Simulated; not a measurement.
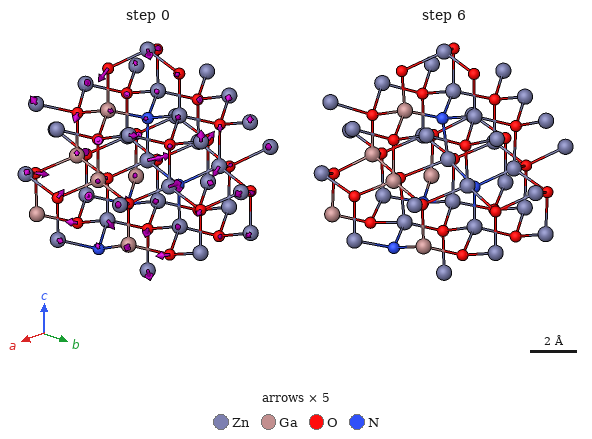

The structure of crystalline Zn42Ga6O42N6 (a generated structure) before (left) and after (right) a relaxation, at one scale. The purple arrows give the displacements (the part carried along by the change of the cell is left out), magnified 5 times.

The picture is a ball-and-stick view of the atoms within 5.8 Å of the atom that moves most (axes of the cell of the calculation (origin shifted)), seen from a free direction.

These are results of DFT, PBEsol, PAW, plane waves, not measurements. (plane-wave cutoff 420 eV; k-point mesh 1 × 1 × 1; mesh shifted by (0.25, 0.25, 0.25); no spin polarisation; cell relaxed at fixed alpha, beta, gamma; force threshold 0.03 eV/Å; at most 80 steps)

Summarise the run.

Over 5 accepted moves (6 points after the start) the energy falls by 4.736 eV per cell of the calculation. The largest force component goes from 2.1 to 0.018 eV/Å. The pressure goes from 0.86 to 0.04 GPa. At 1 point the geometry stayed and the basis and grid were re-selected for the new cell (energy shift of 42.5 meV per cell of the calculation at most each time). A Zn atom moves most relative to the cell: 0.22 Å along [−2 2 1]. By element the largest moves are Zn 0.22 Å, O 0.18 Å, N 0.10 Å, Ga 0.09 Å. The volume changes by +0.8 %, with a 9.673 → 9.716 Å (+0.4 %), b 11.169 → 11.186 Å (+0.1 %), c 10.422 → 10.439 Å (+0.2 %). Some distances before and after: O–Zn 1.939 → 2.292 Å, O–Zn 1.960 → 2.183 Å, O–Zn 1.990 → 2.182 Å, O–Zn 1.975 → 2.131 Å. Bond angles that change, for instance: N–Zn–N 109.7° → 121.4°, O–Zn–N 110.0° → 100.2°, O–Zn–N 107.6° → 117.1°. The space group stays P1 (No. 1).

Timing: the run behind this (96 atoms in its input) took 35 s on one NVIDIA H100 GPU, with 4 threads of AMD EPYC 7R13. The command was `dft run in.yaml --threads 4 --pin off --max-ram 61750MiB --runs-dir r --events-out ev --progress --plain --backend cuda --devices 0, --max-vram 37GiB`. The host was shared, and the program was a development build.
